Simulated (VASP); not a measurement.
# Nitrogen on Ta(100), by site

One nitrogen atom for every 4 surface atoms of Ta(100), relaxed over three sites of a slab four layers thick. Calculated in VASP with the PBE functional (a plane-wave cutoff of 440 eV and 4 × 4 × 1 k-points). The lines show the states on the nitrogen atom, the grey areas the mean over the Ta atoms of the surface layer.

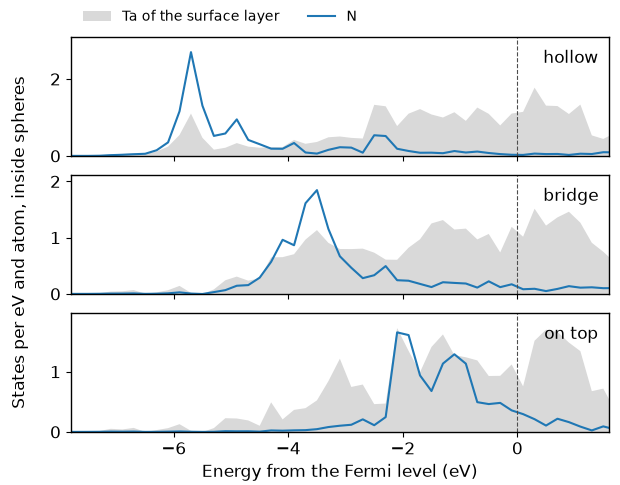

```
  site  energy above the lowest (eV)  shortest N–Ta distance (Å)  centre of the N states from −8 to 0 eV (eV)
hollow                          0.00                        2.20                                         −4.6
bridge                          1.55                        1.92                                         −3.2
on top                          3.78                        1.77                                         −1.5
```

Of these sites the hollow site has the lowest energy, 1.55 eV below the next, bridge. The centre of the nitrogen states between −8 and 0 eV moves from −4.6 eV (hollow) to −1.5 eV (on top). Spin–orbit coupling is left out.

What the underlying runs cost (VASP, SCF, PBE, Ta16N, 17 atoms, k-mesh 4×4×1, cutoff 440 eV): 3 runs, 1.8 to 2.9 min each, on 4 MPI ranks of AMD EPYC 7R43 (Zen 3), shared host.
